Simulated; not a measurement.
# Single-point calculation, with input and output: GaSb

- system: GaSb (F-43m, 2 atoms in the cell)
- method: DFT, r2SCAN, plane waves, PAW, no spin polarisation

The structure was built on a prototype by a generator. The geometry comes from this level: r2SCAN. It belongs to a series of runs on one base structure; here: accuracy = low. Figures and captions count atoms from 1; the log counts them from 0 in places.

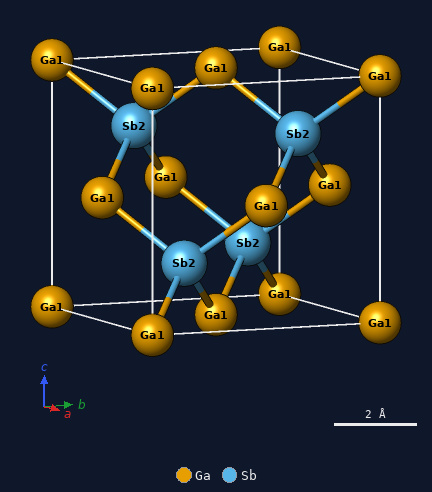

Figure 1. The input geometry (ball-and-stick view of the cell 4 times as large as that of the calculation, set on its symmetry axes, seen slightly off an axis; atoms are numbered from 1 in the order of the input).

Summary:

```tsv
quantity	value
outcome	converged
space group (tolerance 0.01 Å)	F-43m (216)
electrons treated	28
free energy	−10289.8391 eV
Fermi energy	7.655 eV
band gap	0.41 eV
pressure	−0.01 GPa
largest force (length of the vector)	under 0.001 eV/Å
hardware	4 threads of Arm Neoverse N1, 54 GiB of memory available, shared host
wall time	2.5 s (CPU time 7.9 s)
peak memory	0.46 GiB
```

Notes:

Settings chosen away from the usual ones: accuracy = low. The input asks for low accuracy.

Input:
```yaml
crystal:
  lattice:
    - [0.0, 3.0658788003, 3.0658788003]
    - [3.0658788003, 0.0, 3.0658788003]
    - [3.0658788003, 3.0658788003, 0.0]
  atoms:
    - { symbol: Ga, position: [0.0, 0.0, 0.0] }
    - { symbol: Sb, position: [0.25, 0.25, 0.25] }
kpoints:
  mp_grid: { grid: [6, 6, 6] }
hamiltonian:
  xc: r2scan
scf:
  occupations: { method: fermi_dirac, width: 0.02 }
  n_extra_bands: 4
output:
  forces: true
  stress: true
  eigenvalues: true
accuracy: low
```

Run as:
```bash
dft run input.yaml --threads 4 --pin off --max-ram 3686MiB --backend cpu --events-out ev --progress --plain --runs-dir out
```

Output:
```
settings of this run that can trade accuracy for cost: accuracy: low. Do not mix this run's numbers with those of runs without the same settings; the input reference describes each key
scf.n_extra_bands = 4 over 14 filled bands (N_el = 28.0): the run solves 18 bands
Engine: dft, aarch64-unknown-linux-gnu
Pseudopotentials: kind: paw
Pseudopotential: Ga, paw, valence charge 13, recommended cutoff 500 eV (meta_gga), Ga.paw
Pseudopotential: Sb, paw, valence charge 15, recommended cutoff 500 eV (meta_gga), Sb.paw
Functional definition: r2SCAN
  parameter k0 = 0.174
  parameter k1 = 0.065
  parameter a1 = 4.9479
  exchange = r2scan_x(k0 = k0, k1 = k1, a1 = a1)
  correlation = r2scan_c
Crystal: 2 atoms, lattice volume = 57.636 Å³
Basis set: ecut = 500 eV, 1459 PW (Γ), exchange–correlation on 96×96×96 points (27 copies of the dense FFT grid, shifted against one another)
Bands: 18, of which v1, the nominal top of the filled ones, is band 14 counted from 1 (13 counted from 0)
Symmetry: 24 space group operations
Space group: F-43m (ITA 216), of the structure as read, at distance tolerance 3.9e-5 Å
k-points: 16 of 216 (time reversal used)
Non-local potential: Ga, projectors of the file, l = 0: 2, l = 1: 2, l = 2: 3, l = 3: 1
Non-local potential: Sb, projectors of the file, l = 0: 2, l = 1: 2, l = 2: 2, l = 3: 2
PAW form: soft (Blöchl's): semilocal exchange-correlation on the pseudo side does not see the compensation charge
PAW frozen core: Ga, regenerated for the run's functional (the file was generated under x = pbe(κ = 0.804, μ = 0.2195149727645171), c = pbe(β = 0.06672455060314922))
PAW frozen core: Sb, regenerated for the run's functional (the file was generated under x = pbe(κ = 0.804, μ = 0.2195149727645171), c = pbe(β = 0.06672455060314922))
PAW one-centre angular grid: Ga, 590 points (default); XC on 160 Gauss nodes
PAW one-centre angular grid: Sb, 590 points (default); XC on 160 Gauss nodes
Initial density: superposition of atomic densities (neutral atoms: chi_scale 0, normalization atom), corrected by the library's trained network
Initial wavefunctions: pseudopotential atomic-orbital guess
Functional: x = r2scan, c = r2scan; τ floored in thin density (d = 2e-4 eV/Å³)
SCF iter   1: F=—  HF=-10289.830429 eV  |F-HF|=—  |Δ(HF+E_count)|=         —  Δρ=7.81e-3  dr2=1.41e-2  dr2_τ=3.24e-3  ethr=1.77e-3  ⟨swp⟩=6.1  Hψ=1523  notcnv=0
preconditioner: auto → none  [insulator: Δε(μ)=0.341 eV  Ē_g=15.354 eV  σ=0.020 eV  W_gap=1.00  n_scr=14 (ndim 8)  ℏωp=20.8 eV  f_vac=0.096  D(μ)=0.00/eV (n_scr^D=0)  ε∞_Penn≈2.8]
SCF iter   2: F=—  HF=-10289.839332 eV  |F-HF|=—  |Δ(HF+E_count)|=   8.90e-3  Δρ=2.12e-3  dr2=1.95e-3  dr2_τ=3.71e-5  ethr=5.04e-5  ⟨swp⟩=3.0  Hψ=674  notcnv=0
SCF iter   3: F=—  HF=-10289.838847 eV  |F-HF|=—  |Δ(HF+E_count)|=   4.85e-4  Δρ=1.70e-3  dr2=5.32e-4  dr2_τ=8.11e-6  ethr=6.97e-6  ⟨swp⟩=2.0  Hψ=496  notcnv=0
SCF iter   4: F=—  HF=-10289.839083 eV  |F-HF|=—  |Δ(HF+E_count)|=   2.36e-4  Δρ=3.32e-4  dr2=2.26e-5  dr2_τ=6.26e-7  ethr=1.90e-6  ⟨swp⟩=2.6  Hψ=354  notcnv=0
SCF iter   5: F=—  HF=-10289.839087 eV  |F-HF|=—  |Δ(HF+E_count)|=   4.58e-6  Δρ=3.46e-5  dr2=6.71e-7  dr2_τ=9.23e-9  ethr=8.07e-8  ⟨swp⟩=3.0  Hψ=517  notcnv=0
SCF iter   6: F=-10289.839087 eV  HF=-10289.839087 eV  |F-HF|=4.66e-9  |Δ(HF+E_count)|=   1.50e-7  Δρ=7.78e-6  dr2=2.12e-8  dr2_τ=5.88e-10  ethr=3.57e-10  ⟨swp⟩=6.9  Hψ=1479  notcnv=0
SCF 1 converged in 6 iterations: F = -10289.839087 eV  dr2 = 2.12e-8
  greatest PAW one-centre occupation: 0.993 electrons in one spin orbital (limit 2), on the Ga atom at site 0 (counted from 0), in its partial waves of l = 2
```

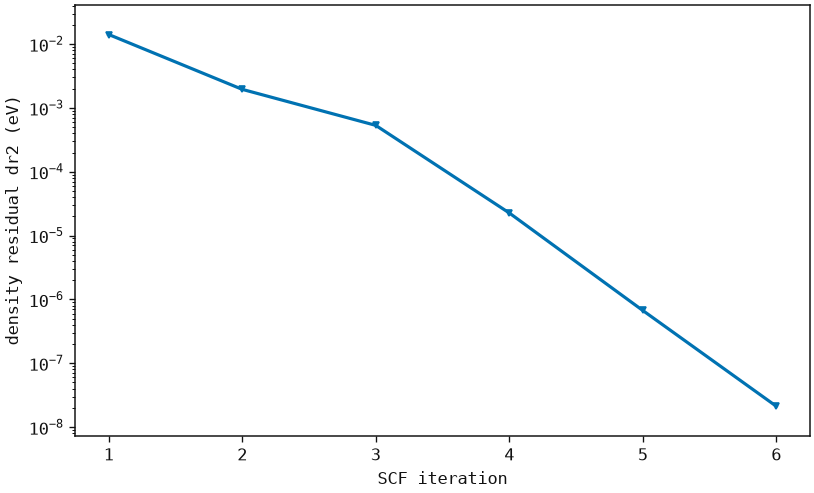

Figure 2. Convergence of the self-consistent field: density residual dr2 against the SCF iteration. The residual falls at every step.

```
SCF converged after 6 iterations
Free energy (F): -10289.839087 eV
Harris-Foulkes:  -10289.839087 eV  (|F-HF|=4.66e-9)
Internal energy: -10289.839087 eV  (E = F + TS)
E sigma→0 (E₀):  -10289.839087 eV
Entropy (-TS):   -0.000000 eV (-0.000 meV/atom)
Fermi energy:    7.655397 eV
--- Per-component energies (eV) ---
  E_band       = -281.531158
  E_kinetic    = 321.435479
  E_local      = -3926.242396  (includes V_loc(G=0)·N_el)
  E_nonlocal   = 790.376047
  E_hartree    = 1808.977900
  E_xc         = -189.200813
  E_vxc        = -161.579604  (∫ρ·V_xc dr)
  E_paw        = -6606.714603  (= ΣΔE_a)
  E_vpaw       = -933.520795  (= ΣTr[D̂ρ^β])
  E_aug_tail   = -0.000046  (compensation charges beyond the density's cutoff)
  E_vtau       = 10.050977  (kinetic-family band-sum trace: ∫τ·v_τ [+ j·A + Jᵃ·Aᵃ] dr)
  E_ewald      = -2488.323623
  E_core_change = -0.147033  (= ΣΔE_core)
  E_smearing   = -0.000000  (= −TS)
  E_closure    = -0.000000  (closes the sum)
  Σ components = -10289.839087   (vs F -10289.839087, Δ=0.00e0)
--- Forces (eV/Å), atoms counted from 1 ---
  atom   1  Ga     0.00000000     0.00000000     0.00000000
  atom   2  Sb    -0.00000000     0.00000000     0.00000000
  max |Σ_I F_I| component: 1.16e-17 eV/Å
--- Stress (GPa, compression-positive) ---
       -0.009598      -0.000000      -0.000000
       -0.000000      -0.009598       0.000000
       -0.000000       0.000000      -0.009598
  P = ⅓ Tr σ = -0.0096 GPa (-0.096 kbar)
--- Band table (eV; the first three rows and the last of 16) ---
  k-point 0: bands = ["-22.0379", "-22.0379", "-22.0379", "-22.0135", "-22.0135", "-8.0371", "-8.0371", "-8.0371", "-7.9818", "-7.9818", "-4.4388", "7.4374", "7.4374", "7.4374", "7.8514", "10.4296", "10.4296", "10.4296"]
  k-point 1: bands = ["-22.0377", "-22.0371", "-22.0371", "-22.0133", "-22.0133", "-8.0448", "-8.0337", "-8.0337", "-7.9822", "-7.9822", "-4.1433", "4.7448", "7.0220", "7.0220", "8.7288", "10.9951", "10.9951", "11.7374"]
  k-point 2: bands = ["-22.0373", "-22.0356", "-22.0356", "-22.0128", "-22.0128", "-8.0596", "-8.0276", "-8.0276", "-7.9824", "-7.9824", "-3.3553", "2.1506", "6.4557", "6.4557", "8.3091", "11.4764", "11.4764", "14.3335"]
  k-point 15: bands = ["-22.0388", "-22.0336", "-22.0312", "-22.0144", "-22.0108", "-8.0809", "-8.0150", "-8.0116", "-7.9902", "-7.9810", "-1.8270", "0.5416", "4.1633", "4.3418", "10.2712", "10.5591", "13.9322", "13.9919"]
settings of this run that can trade accuracy for cost: accuracy: low. Do not mix this run's numbers with those of runs without the same settings; the input reference describes each key
```
